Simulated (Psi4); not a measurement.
**Single-point calculation, with input and output: GaSiH4OF (charge +1)**

- system: GaSiH4OF, charge +1, multiplicity 2
- method: BLYP/6-31G*, UKS (Psi4 1.11)

The geometry is that of the parent species in another charge or spin state. The geometry comes from this level: PBE0-D4/def2-TZVP.

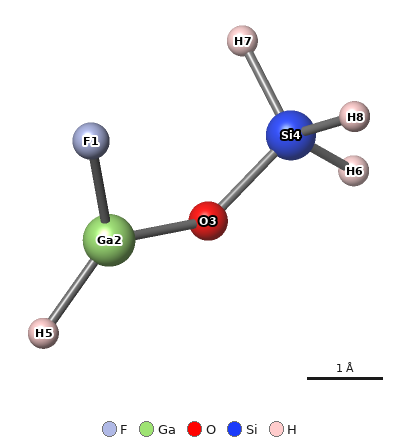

Fig. 1: The structure (ball-and-stick view, seen at a tilt; atoms are numbered from 1 in the order of the input). Sticks mark near contacts.

The input (run_ase.py)
```python
import numpy as np
from ase.calculators.psi4 import Psi4
from ase.io import read

a = read('fgah4osi.xyz')
calc = Psi4(atoms=a, method='blyp', basis='6-31G*', memory='2200MB', num_threads=1, charge=1, multiplicity=2, label='calc', reference='uks')
calc.psi4.set_options({'puream': True, 'e_convergence': 1e-09, 'd_convergence': 1e-06, 'scf_type': 'pk', 'dft_radial_points': 99, 'dft_spherical_points': 590, 'maxiter': 100, 'soscf': True, 'soscf_start_convergence': 0.001})
a.calc = calc

print(f'energy: {a.get_potential_energy():.6f} eV')
```

File fgah4osi.xyz
```
8
FGaH4OSi
F      0.857100     1.472000     1.846200
Ga     1.323900     1.220200     0.177500
O      0.322200     0.024800    -0.644000
Si    -0.952800    -0.945800    -0.299100
H      2.493100     1.984200    -0.463100
H     -1.287500    -1.717200    -1.523200
H     -0.618600    -1.894300     0.796900
H     -2.137300    -0.143800     0.108800
```

Hardware: 1 thread of Intel Xeon (Granite Rapids), 64 GiB of memory available, shared host.

Run as:
```bash
python run_ase.py
```

Output
```
=> Loading Basis Set <=

    Name: 6-31G*
    Role: ORBITAL
    Keyword: BASIS

         ---------------------------------------------------------
                                   SCF
                              UKS Reference
                        1 Threads,   2098 MiB Core
         ---------------------------------------------------------

  ==> Geometry <==

    Molecular point group: c1
    Full point group: C1

    Geometry (in Angstrom), charge = 1, multiplicity = 2:

       Center              X                  Y                   Z               Mass
    ------------   -----------------  -----------------  -----------------  -----------------
         F            0.235672766607     0.852404930492     1.643507099861    18.998403162730
         GA           0.702472766607     0.600604930492    -0.025192900139    68.925573500000
         O           -0.299227233393    -0.594795069508    -0.846692900139    15.994914619570
         SI          -1.574227233393    -1.565395069508    -0.501792900139    27.976926534650
         H            1.871672766607     1.364604930492    -0.665792900139     1.007825032230
         H           -1.908927233393    -2.336795069508    -1.725892900139     1.007825032230
         H           -1.240027233393    -2.513895069508     0.594207099861     1.007825032230
         H           -2.758727233393    -0.763395069508    -0.093892900139     1.007825032230

  Running in c1 symmetry.

  Rotational constants: A =      0.28437  B =      0.06318  C =      0.05264 [cm^-1]
  Rotational constants: A =   8525.14996  B =   1894.05956  C =   1578.25294 [MHz]
  Nuclear repulsion =  350.543607574192208

  Charge       = 1
  Multiplicity = 2
  Electrons    = 65
  Nalpha       = 33
  Nbeta        = 32

  ==> Algorithm <==

  SCF Algorithm Type is PK.
  DIIS enabled.
  MOM disabled.
  Fractional occupation disabled.
  Guess Type is SAD.
  Energy threshold   = 1.00e-09
  Density threshold  = 1.00e-06
  Integral threshold = 1.00e-12

  ==> Primary Basis <==

  Basis Set: 6-31G*
    Blend: 6-31G*
    Number of shells: 40
    Number of basis functions: 86
    Number of Cartesian functions: 92
    Spherical Harmonics?: true
    Max angular momentum: 2

  ==> DFT Potential <==

   => LibXC <=

    Version 7.1.2

   => Composite Functional: BLYP <=

    BLYP GGA Exchange-Correlation Functional

    Deriv               =              1
    GGA                 =           TRUE
    Meta                =          FALSE

    Exchange Hybrid     =          FALSE
    MP2 Hybrid          =          FALSE

   => Exchange Functionals <=

    1.0000     XC_GGA_X_B88

   => Correlation Functionals <=

    1.0000     XC_GGA_C_LYP

   => LibXC Density Thresholds  <==

    XC_GGA_C_LYP:  1.00E-14
    XC_GGA_X_B88:  1.00E-15

   => Molecular Quadrature <=

    Radial Scheme          =       TREUTLER
    Pruning Scheme         =           NONE
    Nuclear Scheme         =       TREUTLER

    Blocking Scheme        =         OCTREE
    BS radius alpha        =              1
    Pruning alpha          =              1
    Radial Points          =             99
    Spherical Points       =            590
    Total Points           =         446385
    Total Blocks           =           3205
    Max Points             =            256
    Max Functions          =             84
    Weights Tolerance      =       1.00E-15

  ==> Integral Setup <==

  Using in-core PK algorithm.
   Calculation information:
      Number of atoms:                   8
      Number of AO shells:              40
      Number of primitives:            116
      Number of atomic orbitals:        92
      Number of basis functions:        86

      Integral cutoff                 1.00e-12
      Number of threads:                 1

  Performing in-core PK
  Using 13998822 doubles for integral storage.
  We computed 280034 shell quartets total.
  Whereas there are 336610 unique shell quartets.

  ==> DiskJK: Disk-Based J/K Matrices <==

    J tasked:                  Yes
    K tasked:                   No
    wK tasked:                  No
    Memory [MiB]:              801
    Schwarz Cutoff:          1E-12

  Cached 100.0% of DFT collocation blocks in 0.754 [GiB].

  Minimum eigenvalue in the overlap matrix is 1.8062723832E-02.
  Reciprocal condition number of the overlap matrix is 4.2329281184E-03.
    Using symmetric orthogonalization.

  ==> Pre-Iterations <==

  SCF Guess: Superposition of Atomic Densities via on-the-fly atomic UHF (no occupation information).

   -------------------------
    Irrep   Nso     Nmo
   -------------------------
     A         86      86
   -------------------------
    Total      86      86
   -------------------------

  ==> Iterations <==

                        Total Energy        Delta E     RMS |[F,P]|

   @UKS iter SAD: -2388.16917872967815   -2.38817e+03   0.00000e+00
   @UKS iter   1: -2389.21042930946942   -1.04125e+00   3.58798e-02 DIIS/ADIIS
   @UKS iter   2: -2333.49518651194558    5.57152e+01   9.21093e-02 DIIS/ADIIS
   @UKS iter   3: -2388.75087143863993   -5.52557e+01   4.09592e-02 DIIS/ADIIS
   @UKS iter   4: -2390.52928775306191   -1.77842e+00   1.41710e-02 DIIS/ADIIS
   @UKS iter   5: -2390.94896130498137   -4.19674e-01   1.02020e-02 DIIS/ADIIS
   @UKS iter   6: -2391.20816163080508   -2.59200e-01   2.24464e-03 DIIS/ADIIS
   @UKS iter   7: -2391.04667784365120    1.61484e-01   5.90891e-03 DIIS/ADIIS
   @UKS iter   8: -2391.21946886255409   -1.72791e-01   2.70259e-03 DIIS/ADIIS
   @UKS iter   9: -2391.16865493599562    5.08139e-02   3.68639e-03 DIIS/ADIIS
[... 37 lines of further cycles ...]
   @UKS iter  47: -2391.25675237294809   -2.00857e-08   2.11742e-06 SOKS, nmicro=5
   @UKS iter  48: -2391.25675238609711   -1.31490e-08   1.37206e-06 SOKS, nmicro=5
   @UKS iter  49: -2391.25675239503016   -8.93306e-09   1.48232e-06 SOKS, nmicro=5
   @UKS iter  50: -2391.25675240114651   -6.11635e-09   9.63980e-07 SOKS, nmicro=5
   @UKS iter  51: -2391.25675240538067   -4.23415e-09   1.04982e-06 SOKS, nmicro=5
   @UKS iter  52: -2391.25675240832470   -2.94403e-09   6.83536e-07 SOKS, nmicro=5
   @UKS iter  53: -2391.25675241037334   -2.04864e-09   7.42875e-07 SOKS, nmicro=5
   @UKS iter  54: -2391.25675241180534   -1.43200e-09   4.84096e-07 SOKS, nmicro=5
   @UKS iter  55: -2391.25675241280578   -1.00044e-09   5.25743e-07 SOKS, nmicro=5
   @UKS iter  56: -2391.25675241350609   -7.00311e-10   3.43006e-07 SOKS, nmicro=conv
  Energy and wave function converged.

  ==> Post-Iterations <==

   Electrons on quadrature grid:
      Nalpha   =   33.0000001844 ; deviation = 1.844e-07
      Nbeta    =   32.0000001481 ; deviation = 1.481e-07
      Ntotal   =   65.0000003324 ; deviation = 3.324e-07

   @Spin Contamination Metric:   4.530356609E-03
   @S^2 Expected:                7.500000000E-01
   @S^2 Observed:                7.545303566E-01
   @S   Expected:                5.000000000E-01
   @S   Observed:                5.000000000E-01

    Orbital Energies [Eh]
    ---------------------

    Alpha Occupied:

       1A   -371.293335     2A    -65.731077     3A    -45.618980
       4A    -40.477841     5A    -40.473759     6A    -40.473403
       7A    -24.486083     8A    -19.074923     9A     -5.529105
      10A     -5.313579    11A     -3.862962    12A     -3.855663
      13A     -3.853342    14A     -3.733701    15A     -3.732781
      16A     -3.729392    17A     -1.238685    18A     -1.159325
      19A     -0.978844    20A     -0.977972    21A     -0.975678
      22A     -0.974867    23A     -0.967067    24A     -0.736946
      25A     -0.653854    26A     -0.607701    27A     -0.583629
      28A     -0.576332    29A     -0.545036    30A     -0.529416
      31A     -0.526020    32A     -0.504562    33A     -0.502232

    Alpha Virtual:

      34A     -0.256504    35A     -0.249793    36A     -0.188951
      37A     -0.160079    38A     -0.138689    39A     -0.132616
      40A     -0.122323    41A     -0.087194    42A     -0.047430
      43A     -0.034318    44A     -0.009399    45A      0.002790
      46A      0.015596    47A      0.040679    48A      0.060990
      49A      0.179078    50A      0.189628    51A      0.233618
      52A      0.288850    53A      0.304626    54A      0.317807
      55A      0.371690    56A      0.412886    57A      0.416705
      58A      0.481465    59A      0.582522    60A      0.738890
      61A      0.792750    62A      0.802163    63A      0.810612
      64A      0.866622    65A      0.886594    66A      1.015170
      67A      1.037603    68A      1.107318    69A      1.173681
      70A      1.287895    71A      1.483437    72A      1.491059
      73A      1.500786    74A      1.592505    75A      1.600951
      76A      1.646724    77A      1.704819    78A      1.794901
      79A      1.879816    80A      1.958191    81A      2.237373
      82A      2.500629    83A      2.522998    84A      2.653019
      85A      2.768802    86A      2.869534

    Beta Occupied:

       1A   -371.293351     2A    -65.730906     3A    -45.618759
       4A    -40.477792     5A    -40.473525     6A    -40.473209
       7A    -24.481805     8A    -19.066126     9A     -5.528796
      10A     -5.313461    11A     -3.862884    12A     -3.855229
      13A     -3.852984    14A     -3.733825    15A     -3.731924
      16A     -3.729536    17A     -1.229067    18A     -1.140206
      19A     -0.978445    20A     -0.977845    21A     -0.975606
      22A     -0.974313    23A     -0.965423    24A     -0.727568
      25A     -0.641349    26A     -0.584402    27A     -0.570260
      28A     -0.568669    29A     -0.527771    30A     -0.521385
      31A     -0.498952    32A     -0.494952

    Beta Virtual:

      33A     -0.491683    34A     -0.252915    35A     -0.249416
      36A     -0.186799    37A     -0.151896    38A     -0.135116
      39A     -0.127171    40A     -0.114451    41A     -0.085551
      42A     -0.042616    43A     -0.034332    44A     -0.005846
      45A      0.005222    46A      0.016234    47A      0.043282
      48A      0.064402    49A      0.180909    50A      0.189887
      51A      0.233695    52A      0.290610    53A      0.311938
      54A      0.317812    55A      0.373544    56A      0.420493
      57A      0.421097    58A      0.485007    59A      0.592972
      60A      0.755891    61A      0.800572    62A      0.815597
      63A      0.841098    64A      0.876928    65A      0.904482
      66A      1.027753    67A      1.040546    68A      1.111540
      69A      1.182059    70A      1.299725    71A      1.500936
      72A      1.509761    73A      1.511773    74A      1.597843
      75A      1.610706    76A      1.653795    77A      1.707433
      78A      1.805472    79A      1.891740    80A      1.963474
      81A      2.248698    82A      2.500426    83A      2.522836
      84A      2.653389    85A      2.770944    86A      2.871452

    Final Occupation by Irrep:
              A
    DOCC [    32 ]
    SOCC [     1 ]
    NA   [    33 ]
    NB   [    32 ]

  @UKS Final Energy: -2391.25675241350609

   => Energetics <=

    Nuclear Repulsion Energy =            350.5436075741922082
    One-Electron Energy =               -4013.4264916570323294
    Two-Electron Energy =                1387.8831087794942505
    DFT Exchange-Correlation Energy =    -116.2569771101600935
    Empirical Dispersion Energy =           0.0000000000000000
    VV10 Nonlocal Energy =                  0.0000000000000000
    Total Energy =                      -2391.2567524135060921

  UHF NO Occupations:
  HONO-2 :   31  A 1.9992060
  HONO-1 :   32  A 1.9988743
  HONO-0 :   33  A 1.0000000
  LUNO+0 :   34  A 0.0011257
  LUNO+1 :   35  A 0.0007940
  LUNO+2 :   36  A 0.0000918
  LUNO+3 :   37  A 0.0000890

Computation Completed

Properties will be evaluated at   0.000000,   0.000000,   0.000000 [a0]

Properties computed using the SCF density matrix

 Multipole Moments:

 ------------------------------------------------------------------------------------
     Multipole            Electronic (a.u.)      Nuclear  (a.u.)        Total (a.u.)
 ------------------------------------------------------------------------------------

 L = 1.  Multiply by 2.5417464519 to convert [e a0] to [Debye]
 Dipole X            :          6.7965518           -8.6385001           -1.8419483
 Dipole Y            :          6.9395065           -8.7550531           -1.8155466
 Dipole Z            :          2.6169196           -3.1736654           -0.5567458
 Magnitude           :                                                    2.6455527

 ------------------------------------------------------------------------------------

	total time  =        303 seconds =       5.05 minutes
```

Key numbers

| quantity | value |
| --- | --- |
| outcome | converged |
| total energy | −2391.256752 hartree |
| basis functions | 86 |
| ⟨S²⟩ | 0.755 |
| wall time | 5.1 min |
| peak memory | 1.2 GiB |
